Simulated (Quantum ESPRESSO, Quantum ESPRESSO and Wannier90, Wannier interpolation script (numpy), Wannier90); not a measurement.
# 1T MoFI monolayer: anomalous Hall and Nernst conductivities from Wannier functions

How large a transverse current does the Berry curvature of 1T MoFI monolayer drive, and how does it follow the filling?

Calculated with Quantum ESPRESSO and Wannier90; PBE with U = 1 eV on Mo, plane waves, spinors with spin–orbit coupling; Wannier interpolation.

### Step 1. The starting structure

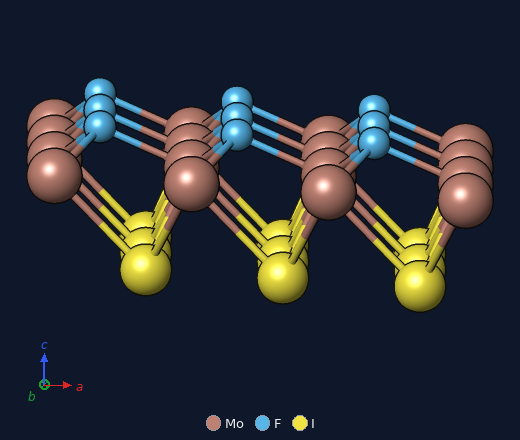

The cell as given, nearly edge on (molybdenum pink, fluorine blue, iodine yellow). 3×3×1 cells are drawn. Some periodic images of atoms are drawn too.

The cell holds 3 atoms: 1 Mo, 1 F and 1 I. Cell: a = 3.457 Å, b = 3.457 Å, c = 15.960 Å, α = 90.0°, β = 90.0°, γ = 120.0°. own sheet built from covalent radii, 13 A of vacuum; start for a relaxation. Vacuum lies along c.

 

### Step 2. Coarse relaxation

The built sheet is only a guess, so atoms and in-plane cell are relaxed first, cheaply: no spin–orbit coupling and a coarse mesh. The height of the cell is held.

relax.in

```
&control
  calculation = 'vc-relax', prefix = 'w', outdir = './tmp', pseudo_dir = './pseudo', forc_conv_thr = 2e-03, etot_conv_thr = 1e-5, nstep = 45
/
&system
  ibrav = 0, nat = 3, ntyp = 3
  ecutwfc = 76
  occupations = 'smearing', smearing = 'fd', degauss = 0.003675
  nspin = 2
  starting_magnetization(1) = 0.214
/
&electrons
  conv_thr = 1e-09, mixing_beta = 0.4, electron_maxstep = 100
/
&ions
/
&cell
  cell_dofree = '2Dxy', press_conv_thr = 2.0
/
CELL_PARAMETERS angstrom
 3.4574400000 0.0000000000 0.0000000000
 -1.7287200000 2.9942310000 0.0000000000
 0.0000000000 0.0000000000 15.9600000000
ATOMIC_SPECIES
 Mo 1.0 Mo.upf
 F 1.0 F.upf
 I 1.0 I.upf
ATOMIC_POSITIONS crystal
 Mo 0.0000000000 0.0000000000 0.5244282400
 F 0.3333333300 0.6666666700 0.5804700400
 I 0.6666666700 0.3333333300 0.3951017200
K_POINTS automatic
 5 5 1 0 0 0
HUBBARD ortho-atomic
 U Mo-4d 1.0
```

Started as:

```sh
> OMP_NUM_THREADS=1 mpirun -n 4 pw.x -nk 4 -in relax.in > relax.out
```

The log of the run:

```text
[excerpt: banner, timings and solver notes left out]
Program PWSCF v.7.5 starts
     bravais-lattice index     =            0
     lattice parameter (alat)  =       6.5336  a.u.
     unit-cell volume          =    1114.9861 (a.u.)^3
     number of atoms/cell      =            3
     number of atomic types    =            3
     number of electrons       =        28.00
     number of Kohn-Sham states=           18
[...]
Called by h_psi:
                                        0.00s GPU  (    2547 calls)
     General routines
     Parallel routines
     Hubbard U routines
=------------------------------------------------------------------------------=
   JOB DONE.
=------------------------------------------------------------------------------=
=------------------------------------------------------------------------------=
   JOB DONE.
=------------------------------------------------------------------------------=
[key lines of the parts left out:]
!    total energy              =    -215.57850255 Ry
total magnetization       =     2.00 Bohr mag/cell
the Fermi energy is     1.1975 ev
convergence has been achieved in  17 iterations
```

Run time: 6 min. Hardware: 4 MPI ranks of Arm Neoverse V1, shared host; 24 min of CPU time.

Over 16 geometries the lattice constant goes from 3.457 to 3.628 Å and the thickness between the outer atoms from 2.96 to 2.80 Å; the total force ends at 0.018 eV/Å.

### Step 3. Relaxation

A finer mesh and a tighter force limit carry the relaxation on; a new start also renews the basis for the changed cell.

relax.in

```
&control
  calculation = 'vc-relax', prefix = 'w', outdir = './tmp', pseudo_dir = './pseudo', forc_conv_thr = 4e-04, etot_conv_thr = 1e-5, nstep = 45
/
&system
  ibrav = 0, nat = 3, ntyp = 3
  ecutwfc = 76
  occupations = 'smearing', smearing = 'fd', degauss = 0.003675
  nspin = 2
  starting_magnetization(1) = 0.214
/
&electrons
  conv_thr = 1e-09, mixing_beta = 0.4, electron_maxstep = 100
/
&ions
/
&cell
  cell_dofree = '2Dxy', press_conv_thr = 0.5
/
CELL_PARAMETERS angstrom
 3.6282875700 0.0000000000 0.0000000000
 -1.8141437850 3.1421892078 0.0000000000
 0.0000000000 0.0000000000 15.9600000000
ATOMIC_SPECIES
 Mo 1.0 Mo.upf
 F 1.0 F.upf
 I 1.0 I.upf
ATOMIC_POSITIONS crystal
 Mo 0.0000000000 0.0000000000 0.5151409674
 F 0.3333333333 0.6666666667 0.5801051634
 I 0.6666666667 0.3333333333 0.4047538692
K_POINTS automatic
 7 7 1 0 0 0
HUBBARD ortho-atomic
 U Mo-4d 1.0
```

The log of the run:

```text
[excerpt: banner, timings and solver notes left out]
[banner, memory and clock lines left out]
     bravais-lattice index     =            0
     lattice parameter (alat)  =       6.8565  a.u.
     unit-cell volume          =    1227.9015 (a.u.)^3
     number of atoms/cell      =            3
     number of atomic types    =            3
     number of electrons       =        28.00
[...]
total   stress  (Ry/bohr**3)                   (kbar)     P=       -0.14
   0.00000128   0.00000000   0.00000000            0.19        0.00        0.00
  -0.00000000   0.00000128   0.00000000           -0.00        0.19        0.00
   0.00000000   0.00000000  -0.00000543            0.00        0.00       -0.80
     XML data file, charge density, pseudopotentials, collected wavefunctions
                                        0.00s GPU  (    2609 calls)
     Hubbard U routines
     Hubbard U routines
[key lines of the parts left out:]
!    total energy              =    -215.57874847 Ry
total magnetization       =     2.00 Bohr mag/cell
the Fermi energy is     1.1841 ev
convergence has been achieved in  17 iterations
```

Elapsed: 6.3 min, on 4 MPI ranks; 25 min of CPU time.

Over 13 geometries the lattice constant goes from 3.628 to 3.668 Å and the thickness between the outer atoms from 2.80 to 2.75 Å; the total force ends at 0.011 eV/Å.

### Step 4. SCF on spinors

Anomalous and spin Hall currents need spin–orbit coupling here, so the states are spinors from the start. The run fixes the density and the energy scale for the windows of the Wannier step. With the coupling on, the direction of the moments lowers the symmetry and decides which components may be finite.

Starting order: parallel moments, majority spin along (0.00, 0.00, 1.00).

scf.in

```
&control
  calculation = 'scf', prefix = 'w', outdir = './tmp', pseudo_dir = './pseudo'
/
&system
  ibrav = 0, nat = 3, ntyp = 3
  ecutwfc = 71
  occupations = 'smearing', smearing = 'fd', degauss = 0.003675
  nbnd = 39
  noncolin = .true., lspinorb = .true.
  starting_magnetization(1) = 0.214, angle1(1) = 0.0000, angle2(1) = 0.0000
/
&electrons
  conv_thr = 1e-09, mixing_beta = 0.4, mixing_mode = 'plain', electron_maxstep = 100
/
CELL_PARAMETERS angstrom
 3.66771246 0.00000000 0.00000000
 -1.83385623 3.17633216 0.00000000
 0.00000000 0.00000000 15.96000000
ATOMIC_SPECIES
 Mo 1.0 Mo.upf
 F 1.0 F.upf
 I 1.0 I.upf
ATOMIC_POSITIONS crystal
 Mo 0.00000000 0.00000000 0.51468759
 F 0.33333333 0.66666667 0.57866609
 I 0.66666667 0.33333333 0.40664632
K_POINTS automatic
 7 7 1 0 0 0
HUBBARD ortho-atomic
 U Mo-4d 1.0
```

Started as:

```sh
> OMP_NUM_THREADS=1 mpirun -n 4 pw.x -nk 4 -in scf.in > scf.out
```

The log of the run:

```text
[excerpt: banner, timings and solver notes left out]
[banner, memory and clock lines left out]
     bravais-lattice index     =            0
     lattice parameter (alat)  =       6.9310  a.u.
     unit-cell volume          =    1254.7312 (a.u.)^3
     number of atoms/cell      =            3
     number of atomic types    =            3
     number of electrons       =        28.00
     number of Kohn-Sham states=           39
     kinetic-energy cutoff     =      71.0000  Ry
     charge density cutoff     =     284.0000  Ry
     scf convergence threshold =      1.0E-09
     mixing beta               =       0.4000
     number of iterations used =            8  plain     mixing
     Exchange-correlation= PBE
                           (   1   4   3   4   0   0   0)
     Noncollinear calculation with spin-orbit
     Hubbard projectors: ortho-atomic
     Hubbard parameters of DFT+U (Dudarev formulation) in eV:
     U(Mo-4d) =  1.0000
     Internal variables: lda_plus_u =T, lda_plus_u_kind = 0
     Internal variables: orbital_resolved =F, hub_pot_fix =F, apply_U = F
     celldm(1)=   6.930972  celldm(2)=   0.000000  celldm(3)=   0.000000
     celldm(4)=   0.000000  celldm(5)=   0.000000  celldm(6)=   0.000000
     crystal axes: (cart. coord. in units of alat)
               a(1) = (   1.000000   0.000000   0.000000 )
               a(2) = (  -0.500000   0.866025   0.000000 )
               a(3) = (   0.000000   0.000000   4.351486 )
     reciprocal axes: (cart. coord. in units 2 pi/alat)
               b(1) = (  1.000000  0.577350 -0.000000 )
               b(2) = (  0.000000  1.154701  0.000000 )
               b(3) = (  0.000000 -0.000000  0.229807 )
     PseudoPot. # 1 for Mo read from file:
     ./pseudo/Mo.upf
     Pseudo is Norm-conserving + core correction, Zval = 14.0
     Generated using ONCVPSP code by D. R. Hamann
     PseudoPot. # 2 for F  read from file:
     ./pseudo/F.upf
     Pseudo is Norm-conserving + core correction, Zval =  7.0
     Generated using ONCVPSP code by D. R. Hamann
     PseudoPot. # 3 for I  read from file:
     ./pseudo/I.upf
     Pseudo is Norm-conserving + core correction, Zval =  7.0
     Generated using ONCVPSP code by D. R. Hamann
     atomic species   valence    mass     pseudopotential
     Mo               14.00     1.00000     Mo( 1.00)
     F                 7.00     1.00000     F ( 1.00)
[... cut ...]
          k =-0.1429 0.2474 0.0000 ( 12677 PWs)   bands (ev):
   -60.8988 -59.6989 -36.4484 -36.1113 -34.2724 -33.6904 -33.3584 -32.9613
   -23.3540 -23.2776 -13.9597 -13.9401  -5.8757  -5.6466  -5.5251  -5.3788
    -5.3219  -5.1430  -4.5426  -4.0909  -3.7965  -3.2761  -2.9702  -2.6202
    -0.8628  -0.3405  -0.0972   1.0210   1.2824   1.7038   1.9894   2.0588
     2.4888   2.7921   3.7541   4.0882   4.9633   5.1233   5.7014
          k =-0.1429 0.4124 0.0000 ( 12689 PWs)   bands (ev):
   -60.8968 -59.6966 -36.4636 -36.1136 -34.2951 -33.7004 -33.3553 -32.9895
   -23.3299 -23.2493 -13.5586 -13.5455  -5.9416  -5.7294  -5.5607  -5.4452
    -5.3557  -5.2692  -4.9682  -4.6330  -3.9334  -3.6688  -3.4013  -3.1660
    -0.9518  -0.2203   0.1810   0.8747   1.6900   1.7931   2.1856   2.2556
     2.6184   2.9699   4.8123   5.1842   5.4240   5.6848   6.4944
          k =-0.1429 0.5774 0.0000 ( 12686 PWs)   bands (ev):
   -60.8961 -59.6955 -36.4704 -36.1147 -34.3051 -33.7048 -33.3538 -33.0019
   -23.3196 -23.2371 -13.3498 -13.3445  -6.3056  -6.0852  -5.5454  -5.4785
    -5.2817  -5.2115  -4.9488  -4.6284  -4.0226  -3.8689  -3.5948  -3.3180
    -0.9788  -0.1912   0.2828   0.7874   1.7634   2.0944   2.2010   2.5900
     2.7728   3.5164   4.3333   4.7422   5.9501   6.2195   6.8648
          k =-0.2857 0.4949 0.0000 ( 12645 PWs)   bands (ev):
   -60.8957 -59.6955 -36.4727 -36.1144 -34.3062 -33.7039 -33.3539 -33.0080
   -23.3186 -23.2316 -13.3035 -13.2991  -5.9000  -5.7479  -5.6368  -5.5062
    -5.3825  -5.3424  -4.9579  -4.5766  -4.3881  -4.2478  -3.7702  -3.5928
    -0.6910  -0.3505   0.2968   1.2462   1.4106   1.7853   2.0710   2.3617
     2.9143   3.6514   4.9763   5.4137   6.2410   6.6011   6.6408
     the Fermi energy is     1.1946 ev
!    total energy              =    -215.58320796 Ry
     estimated scf accuracy    <          8.1E-10 Ry
     smearing contrib. (-TS)   =      -0.00057895 Ry
     internal energy E=F+TS    =    -215.58262901 Ry
     The total energy is F=E-TS. E is the sum of the following terms:
     one-electron contribution =    -761.38547718 Ry
     hartree contribution      =     383.99731634 Ry
     xc contribution           =     -39.65711621 Ry
     ewald contribution        =     201.40968666 Ry
     Hubbard energy            =       0.05296137 Ry
     total magnetization       =     0.00     0.00     2.01 Bohr mag/cell
     absolute magnetization    =     2.08 Bohr mag/cell
     convergence has been achieved in  22 iterations
     XML data file, charge density, pseudopotentials, collected wavefunctions
                                        0.00s GPU  (     335 calls)
     Hubbard U routines
Note: The following floating-point exceptions are signalling: IEEE_UNDERFLOW_FLAG
Note: The following floating-point exceptions are signalling: IEEE_UNDERFLOW_FLAG
Note: The following floating-point exceptions are signalling: IEEE_UNDERFLOW_FLAG
Note: The following floating-point exceptions are signalling: IEEE_UNDERFLOW_FLAG
Note: The following floating-point exceptions are signalling: IEEE_UNDERFLOW_FLAG
Note: The following floating-point exceptions are signalling: IEEE_UNDERFLOW_FLAG
Note: The following floating-point exceptions are signalling: IEEE_UNDERFLOW_FLAG
```

The job ended after 2.5 min (4 MPI ranks).

This step gave:

| Property | Result |
| --- | --- |
| Fermi energy | 1.195 eV |
| magnetization | 0, 0, 2.01 μB |
| absolute magnetization | 2.08 μB |

Spin moment in the sphere by atom:

```csv
atom,x (μB),y (μB),z (μB),size
Mo1,0.00,0.00,1.38,1.38
F2,0.00,0.00,0.04,0.04
I3,0.00,0.00,-0.01,0.01
```

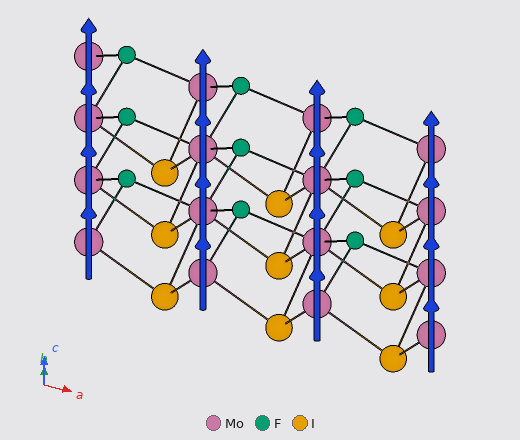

Spin moment in the sphere as arrows, the longest 1.38 μB. 3×3×1 cells are drawn. Some periodic images of atoms are drawn too.

The run ends ferromagnetic, in the typed pattern.

### Step 5. Reference path

A path that lies mostly off the mesh serves as the test of the interpolation.

bands.in

```
&control
  calculation = 'bands', prefix = 'w', outdir = './tmp', pseudo_dir = './pseudo', verbosity = 'low'
/
&system
  ibrav = 0, nat = 3, ntyp = 3
  ecutwfc = 71
  occupations = 'smearing', smearing = 'fd', degauss = 0.003675
  nbnd = 39
  noncolin = .true., lspinorb = .true.
  starting_magnetization(1) = 0.214, angle1(1) = 0.0000, angle2(1) = 0.0000
/
&electrons
  conv_thr = 1e-09, mixing_beta = 0.4, mixing_mode = 'plain', electron_maxstep = 100, diago_full_acc = .true.
/
CELL_PARAMETERS angstrom
 3.66771246 0.00000000 0.00000000
 -1.83385623 3.17633216 0.00000000
 0.00000000 0.00000000 15.96000000
ATOMIC_SPECIES
 Mo 1.0 Mo.upf
 F 1.0 F.upf
 I 1.0 I.upf
ATOMIC_POSITIONS crystal
 Mo 0.00000000 0.00000000 0.51468759
 F 0.33333333 0.66666667 0.57866609
 I 0.66666667 0.33333333 0.40664632
K_POINTS crystal_b
4
 0.00000000 0.00000000 0.00000000 10
 0.50000000 0.00000000 0.00000000 10
 0.33333333 0.33333333 0.00000000 10
 0.00000000 0.00000000 0.00000000 10
HUBBARD ortho-atomic
 U Mo-4d 1.0
```

Started as:

```sh
> OMP_NUM_THREADS=1 mpirun -n 4 pw.x -nk 4 -in bands.in > bands.out
```

The log of the run:

```text
[excerpt: banner, timings and solver notes left out]
[banner, memory and clock lines left out]
     bravais-lattice index     =            0
     lattice parameter (alat)  =       6.9310  a.u.
     unit-cell volume          =    1254.7312 (a.u.)^3
     number of atoms/cell      =            3
     number of atomic types    =            3
     number of electrons       =        28.00
     number of Kohn-Sham states=           39
     kinetic-energy cutoff     =      71.0000  Ry
     charge density cutoff     =     284.0000  Ry
     Exchange-correlation= PBE
[...]
0.00s GPU  (     571 calls)
     Hubbard U routines
Note: The following floating-point exceptions are signalling: IEEE_UNDERFLOW_FLAG
Note: The following floating-point exceptions are signalling: IEEE_UNDERFLOW_FLAG
Note: The following floating-point exceptions are signalling: IEEE_UNDERFLOW_FLAG
Note: The following floating-point exceptions are signalling: IEEE_UNDERFLOW_FLAG
Note: The following floating-point exceptions are signalling: IEEE_UNDERFLOW_FLAG
Note: The following floating-point exceptions are signalling: IEEE_UNDERFLOW_FLAG
Note: The following floating-point exceptions are signalling: IEEE_UNDERFLOW_FLAG
```

Wall time 2.4 min (4 MPI ranks); 9.5 min of CPU time.

### Step 6. States on the Wannier mesh

This interface needs every point of a uniform mesh, without symmetry, and many empty states for the outer window.

nscf.in

```
&control
  calculation = 'nscf', prefix = 'w', outdir = './tmp', pseudo_dir = './pseudo', verbosity = 'low'
/
&system
  ibrav = 0, nat = 3, ntyp = 3
  ecutwfc = 71
  occupations = 'smearing', smearing = 'fd', degauss = 0.003675
  nbnd = 102
  noncolin = .true., lspinorb = .true.
  starting_magnetization(1) = 0.214, angle1(1) = 0.0000, angle2(1) = 0.0000
  nosym = .true., noinv = .true.
/
&electrons
  conv_thr = 1e-09, mixing_beta = 0.4, mixing_mode = 'plain', electron_maxstep = 100, diago_full_acc = .true.
/
CELL_PARAMETERS angstrom
 3.66771246 0.00000000 0.00000000
 -1.83385623 3.17633216 0.00000000
 0.00000000 0.00000000 15.96000000
ATOMIC_SPECIES
 Mo 1.0 Mo.upf
 F 1.0 F.upf
 I 1.0 I.upf
ATOMIC_POSITIONS crystal
 Mo 0.00000000 0.00000000 0.51468759
 F 0.33333333 0.66666667 0.57866609
 I 0.66666667 0.33333333 0.40664632
K_POINTS crystal
16
 0.0000000000 0.0000000000 0.0000000000 0.06250000
 0.0000000000 0.2500000000 0.0000000000 0.06250000
 0.0000000000 0.5000000000 0.0000000000 0.06250000
 ... (the rest of the uniform mesh)
HUBBARD ortho-atomic
 U Mo-4d 1.0
```

Started as:

```sh
> OMP_NUM_THREADS=1 mpirun -n 4 pw.x -nk 4 -in nscf.in > nscf.out
```

The log of the run:

```text
[excerpt: banner, timings and solver notes left out]
[banner, memory and clock lines left out]
     bravais-lattice index     =            0
     lattice parameter (alat)  =       6.9310  a.u.
     unit-cell volume          =    1254.7312 (a.u.)^3
     number of atoms/cell      =            3
     number of atomic types    =            3
     number of electrons       =        28.00
     number of Kohn-Sham states=          102
     kinetic-energy cutoff     =      71.0000  Ry
     charge density cutoff     =     284.0000  Ry
[...]
Hubbard U routines
Note: The following floating-point exceptions are signalling: IEEE_UNDERFLOW_FLAG
Note: The following floating-point exceptions are signalling: IEEE_UNDERFLOW_FLAG
Note: The following floating-point exceptions are signalling: IEEE_UNDERFLOW_FLAG
Note: The following floating-point exceptions are signalling: IEEE_UNDERFLOW_FLAG
Note: The following floating-point exceptions are signalling: IEEE_UNDERFLOW_FLAG
Note: The following floating-point exceptions are signalling: IEEE_UNDERFLOW_FLAG
Note: The following floating-point exceptions are signalling: IEEE_UNDERFLOW_FLAG
[key lines of the parts left out:]
the Fermi energy is     1.1963 ev
```

Elapsed: 4.3 min, on 4 MPI ranks; 17 min of CPU time.

### Step 7. The interface to Wannier90

Overlaps between neighbouring points give spreads and the position operator; the spin matrices serve the spin current.

pw2wan.in

```
&inputpp
  outdir = './tmp', prefix = 'w', seedname = 'w'
  write_mmn = .true., write_amn = .true., write_spn = .true., spn_formatted = .true.
/
```

Started as:

```sh
> OMP_NUM_THREADS=1 mpirun -n 4 pw2wannier90.x -in pw2wan.in > pw2wannier90.out
```

The log of the run:

```text
[excerpt: banner, timings and solver notes left out]
[banner, memory and clock lines left out]
     Reading nscf_save data
     ./tmp/w.save/
     IMPORTANT: XC functional enforced from input :
     Exchange-correlation= PBE
                           (   1   4   3   4   0   0   0)
     Any further DFT definition will be discarded
     Please, verify this is what you really want
     Reading collected, re-writing distributed wavefunctions
      Spin CASE ( non-collinear )
  Wannier mode is: standalone
  -----------------
  *** Reading nnkp
  -----------------
[...]
0.000000    0.000000    2.239666  2  1  1    1.000000
[... cut ...]
  *** Compute  A projections
  Number of local k points =       16
  AMN calculated
  ---------------
  *** Compute  M
  ---------------
  Number of local k points =       16
  MMN calculated
  ------------------
  *** Compute  Spin
  ------------------
  Number of local k points =       16
  SPIN calculated
  *** Orbital terms are not computed
  *** SHC terms are not computed
  ----------------
  *** Write bands
  ----------------
  *** Plot info is not printed
  *** Parity info is not printed
  ------------
  *** Stop pp
  ------------
     Internal routines:
     Internal routines:
```

The job ended after 38 s (4 MPI ranks).

(Continued in part 2 of 3.)

[Logs and program files are shortened in this print: banners, set-up blocks, solver, clock and traceback lines can be left out without a mark of their own.]

[Logs are printed without paths, hosts, clocks, repeated set-up lines and the standing remarks that a program may print on its own settings, such as how far it seeks lower states.]

[Hosts, paths, dates, database ids (printed as entryN), source tags and the programs' standing remarks are cut or masked in the printed files.]

[Where a cell is said to come from a database of computed structures, the database is the Materials Project.]

[Lattice constants of own cells that a recipe calls measured were typed without a cited source.]
